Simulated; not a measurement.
A series of calculations on CH2O3Si

### Relaxation

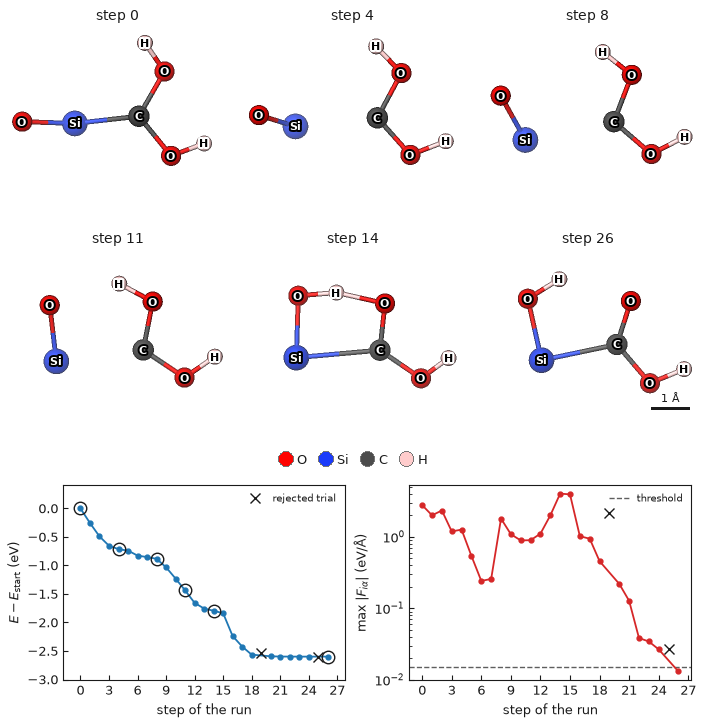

Frames of a relaxation of CH2O3Si, marked on the history of the run. A ball-and-stick model, seen face on.

The run was meant to prepare an end point of a later path (torsion) calculation, from a guessed geometry; whether the relaxed structure still is that end point isn't judged here.

Level of theory: RKS B3LYP-D4/cc-pVDZ.

Input file:
```yaml
crystal:
  periodic: [false, false, false]
  atoms:
    - { symbol: O, position_ang: [-0.86959, -2.69968, 0.55888] }
    - { symbol: Si, position_ang: [-0.54494, -1.49649, -0.28793] }
    - { symbol: C, position_ang: [0.29443, 0.1134, 0.11311] }
    - { symbol: O, position_ang: [-0.50083, 1.23784, 0.19767] }
    - { symbol: O, position_ang: [1.42199, 0.40492, -0.56886] }
    - { symbol: H, position_ang: [-1.17938, 1.12004, 0.87001] }
    - { symbol: H, position_ang: [1.37833, 1.31997, -0.88287] }
basis:
  gaussian: { orbitals: cc-pVDZ }
hamiltonian:
  xc: b3lyp
  dispersion: d4
relax:
  f_tol: 0.015
  max_steps: 40
```

Run as
```bash
dft run input.yaml --threads 1 --pin off --max-ram 2048MiB --backend cpu --events-out ev --progress --plain --runs-dir out
```

### What happens along the run?

Over 24 accepted moves (26 points after the start) the energy falls by 2.598 eV. The largest force component goes from 2.8 to 0.013 eV/Å. The line search rejected the trial steps at points 19, 25 of the run, counted from 0. O1 moves most after the best rigid fit: 1.53 Å. By element the largest moves are O 1.53 Å, H 1.51 Å, Si 0.48 Å, C 0.36 Å. Among the contacts that change: O1–H6 3.845 → 0.987 Å, O4–H6 0.962 → 1.969 Å, Si2–C3 1.859 → 2.036 Å, O1–Si2 1.507 → 1.677 Å. New bonds form: O1–H6 (3.84 → 0.99 Å). Bonds break: O4–H6 (0.96 → 1.97 Å). Among the angles between lasting bonds that change: O1–Si2–C3 131.9° → 89.9°, O4–C3–O5 109.7° → 122.1°, Si2–C3–O4 117.3° → 120.1°. From step 0 to 4: Si2 moves most (0.53 Å), energy −0.714 eV. From step 4 to 8: O1 moves most (0.56 Å), energy −0.169 eV. From step 8 to 11: O1 moves most (0.59 Å), energy −0.553 eV. From step 11 to 14: H6 moves most (0.55 Å), energy −0.358 eV. From step 14 to 26: H6 moves most (0.48 Å), energy −0.805 eV.

### Relaxation

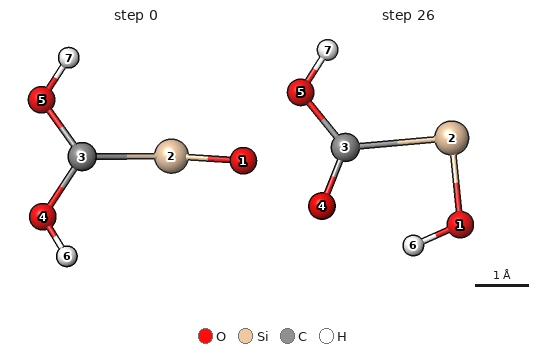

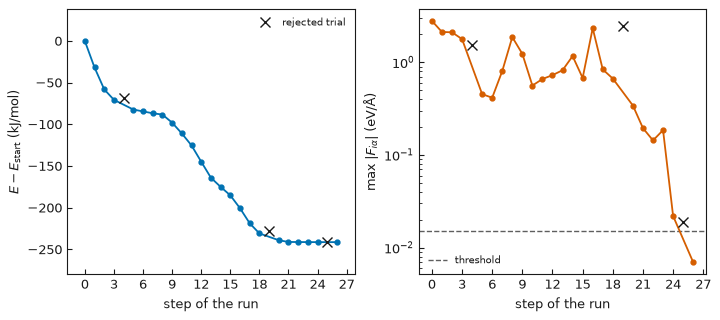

First and last geometry of a relaxation of CH2O3Si, with the history of the run. The picture is a ball-and-stick view, seen face on.

The run was meant to prepare an end point of a later path (torsion) calculation, from a guessed geometry; whether the relaxed structure still is that end point isn't judged here.

Theory: RKS B3LYP-D4/cc-pVDZ. (no spin polarisation; force threshold 0.015 eV/Å; at most 40 steps)

Did the run converge, and what did it change?

It converged. O1 moves most after the best rigid fit: 1.61 Å. Largest moves by element: O 1.61 Å, H 1.46 Å, Si 0.54 Å, C 0.27 Å. Some distances before and after: O1–H6 3.845 → 0.991 Å, O4–H6 0.962 → 1.901 Å, Si2–C3 1.859 → 2.051 Å, O1–Si2 1.507 → 1.670 Å. New bonds form: O1–H6 (3.84 → 0.99 Å). Bonds break: O4–H6 (0.96 → 1.90 Å). Among the angles between lasting bonds that change: O1–Si2–C3 131.9° → 89.8°, O4–C3–O5 109.7° → 119.1°, Si2–C3–O5 117.1° → 123.4°. Over 23 accepted moves (26 points after the start) the energy falls by 241.3 kJ/mol. The largest force component goes from 2.8 to 0.007 eV/Å. The line search rejected the trial steps at points 4, 19, 25 of the run, counted from 0. Cost: 2 min on 1 thread of Intel(R) Xeon(R) Processor @ 2.70GHz (shared host), peak memory 0.17 GiB.

```tsv
step	E − E(0), kJ/mol	largest force component, eV/Å	note
0	0.00	2.8031	
1	-31.80	2.1251	
2	-58.05	2.1080	
3	-70.60	1.7818	
4	-68.23	1.5517	rejected
5	-82.26	0.4535	
6	-84.53	0.4148	
7	-86.72	0.8035	
8	-88.28	1.8709	
9	-97.99	1.2338	
10	-110.89	0.5613	
11	-125.26	0.6607	
12	-144.80	0.7271	
13	-164.01	0.8210	
14	-174.97	1.1666	
15	-185.13	0.6779	
16	-200.61	2.3338	
17	-218.65	0.8381	
18	-230.79	0.6675	
19	-227.90	2.4770	rejected
20	-238.99	0.3415	
21	-241.06	0.1949	
22	-241.16	0.1436	
23	-241.23	0.1854	
24	-241.27	0.0219	
25	-241.27	0.0189	rejected
26	-241.28	0.0070
```

### Path

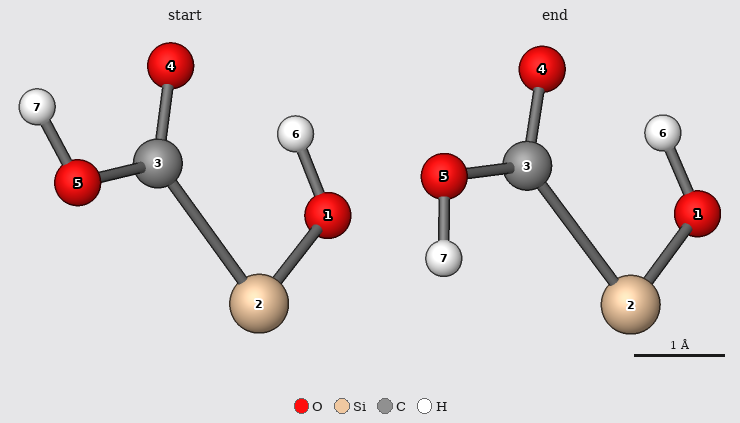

The two relaxed end points of a path for CH2O3Si. Style: ball-and-stick. Shown from a free direction.

Computed with RKS B3LYP-D4/cc-pVDZ.

The input:
```yaml
crystal:
  periodic: [false, false, false]
  atoms:
    - { symbol: O, position_ang: [-1.434956, -1.408658, 0.752514] }
    - { symbol: Si, position_ang: [-0.209708, -1.68924, -0.358211] }
    - { symbol: C, position_ang: [0.359839, 0.260102, -0.218122] }
    - { symbol: O, position_ang: [-0.240741, 1.022078, 0.523151] }
    - { symbol: O, position_ang: [1.405788, 0.663808, -0.963058] }
    - { symbol: H, position_ang: [-1.422837, -0.464909, 1.040287] }
    - { symbol: H, position_ang: [1.542624, 1.61682, -0.77655] }
basis:
  gaussian: { orbitals: cc-pVDZ }
hamiltonian:
  xc: b3lyp
  dispersion: d4
neb:
  order_check: false
  images: 5
  f_tol: 0.03
  max_iterations: 60
  initial_path: idpp
  final_atoms:
    - { symbol: O, position_ang: [-1.32794913, -1.46000294, 0.64551772] }
    - { symbol: Si, position_ang: [-0.04649418, -1.47422046, -0.42578734] }
    - { symbol: C, position_ang: [0.27094673, 0.51918039, -0.06172571] }
    - { symbol: O, position_ang: [-0.470128, 1.0706613, 0.73003666] }
    - { symbol: O, position_ang: [1.25281701, 1.23829395, -0.65433508] }
    - { symbol: H, position_ang: [-1.42629609, -0.54660235, 1.0181844] }
    - { symbol: H, position_ang: [1.74711268, 0.6526911, -1.25187965] }
```

Launched with:
```bash
dft run input.yaml --threads 1 --pin off --max-ram 2048MiB --backend cpu --events-out ev --progress --plain --runs-dir out
```

Question: What barrier does the band find between them, and by what path?

Answer: The highest point, image 3, lies 62.1 kJ/mol above the start and 42.5 kJ/mol above the end; the end is at +19.6 kJ/mol relative to the start. The motion is a rotation about the C3–O5 bond by about 180°. No bond forms or breaks between the ends. Bond angles that change up to the highest image, for instance: C3–O5–H7 107.1° → 110.1°, Si2–C3–O5 117.8° → 119.9°. The band converged in 9 iterations. The largest component of the band force went from 1.9 to 0.018 eV/Å. The climbing image converged on the top of the path. Its vibrational analysis gives one imaginary mode (653i cm⁻¹), as a transition state must have.

Energies of the converged images:

```json
{"image": "0", "path (Å)": "0.00", "E (kJ/mol)": "0.0"}
{"image": "1", "path (Å)": "0.36", "E (kJ/mol)": "9.0"}
{"image": "2", "path (Å)": "0.72", "E (kJ/mol)": "40.8"}
{"image": "3", "path (Å)": "1.08", "E (kJ/mol)": "62.1"}
{"image": "4", "path (Å)": "1.41", "E (kJ/mol)": "48.2"}
{"image": "5", "path (Å)": "1.73", "E (kJ/mol)": "27.1"}
{"image": "6", "path (Å)": "2.06", "E (kJ/mol)": "19.6"}
```

The geometry at the top of the path:

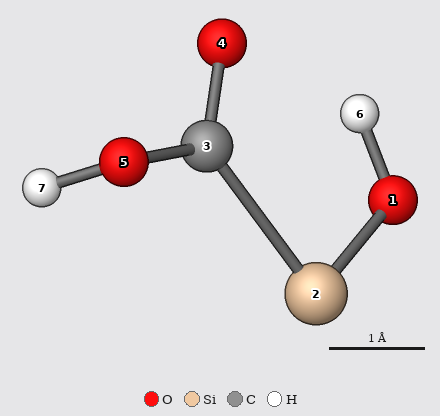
